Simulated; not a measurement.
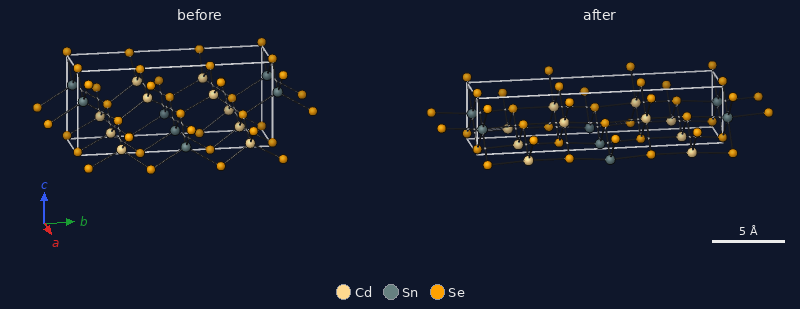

The structure of crystalline Cd$_{2}$SnSe$_{3}$ (built on the Cu2GeS3-44 type type) before (left) and after (right) a relaxation, at one scale.

The picture is a ball-and-stick view of the conventional cell (2 times the calculation's cell), repeated 2 × 1 × 1 with one cell outlined, seen slightly off an axis. Lengths and directions refer to the drawn axes.

Theory: DFT, r2SCAN+rVV10, plane waves, PAW. (plane-wave cutoff 500 eV; k-point mesh 6 × 6 × 6; occupations fermi dirac; smearing width 0.03 eV; no spin polarisation; cell and atoms relaxed; force threshold 0.01 eV/Å; at most 120 steps)

### Describe what moved and what it gained.

The run was cut off at its time limit before the relaxation converged, so the last structure is only a point on the way. The largest moves relative to the cell, 0.67 Å, are those of Se atoms. Largest moves by element: Se 0.67 Å, Sn 0.62 Å, Cd 0.43 Å. The drawn cell changes as follows: a 4.320 → 4.143 Å (−4.1 %), b 13.925 → 17.546 Å (+26.0 %), c 6.140 → 4.117 Å (−32.9 %); the volume changes by −19.0 %. Some distances before and after: Cd–Se 5.123 → 2.922 Å, Se–Sn 4.814 → 2.902 Å, Cd–Se 2.623 → 2.924 Å, Cd–Se 2.682 → 2.936 Å. New bonds form: Cd–Se (5.12 → 2.92 Å), Se–Sn (4.81 → 2.90 Å). Among the angles between lasting bonds that change: Cd–Se–Sn 111.8° → 175.7°, Se–Cd–Se 114.7° → 176.1°, Se–Sn–Se 117.2° → 171.4°. The space group stays Imm2 (No. 44). The energy falls by 72.8 meV per atom in 11 geometry steps. The largest force component goes from 0.043 to 0.39 eV/Å. The pressure goes from 0.47 to −2.64 GPa.

Cost: the r2SCAN+rVV10 relaxation behind this (6 atoms in its input) was stopped at its time limit after 12 min of wall time on 2 threads of Arm Neoverse V2, with a peak memory of 1.2 GiB. Command: `dft run input.yaml --threads 2 --pin off --max-ram 2211MiB --backend cpu --events-out ev --progress --plain --runs-dir out`. The host was shared with other jobs. The program was a development build.
